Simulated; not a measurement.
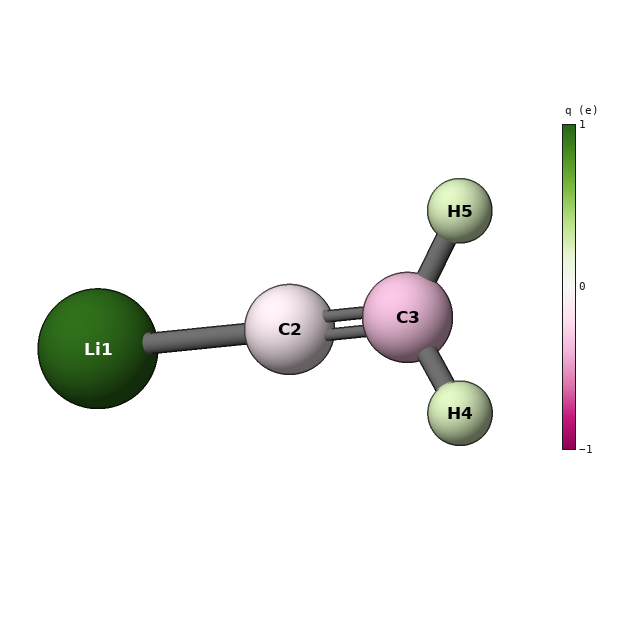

Atoms are coloured by their Mulliken charges. State: charge +1, singlet. The geometry was computed by an optimisation with PBE0-D4/def2-TZVP. No frequency run is at hand to confirm it as a minimum. Level of theory: RKS PBE0-D4/def2-TZVP.

Give the Mulliken charges atom by atom.

| atom | value (e) |
| --- | --- |
| Li1 | 0.96 |
| C2 | −0.10 |
| C3 | −0.35 |
| H4 | 0.25 |
| H5 | 0.25 |

Mulliken values depend strongly on the basis set and can even reverse the polarity of a bond.

The PBE0-D4/def2-TZVP relaxation behind this (5 atoms in its input) needed 2.4 s (wall time) on 2 threads of AMD EPYC 9R45. The host was shared with other jobs. The program was a development build.
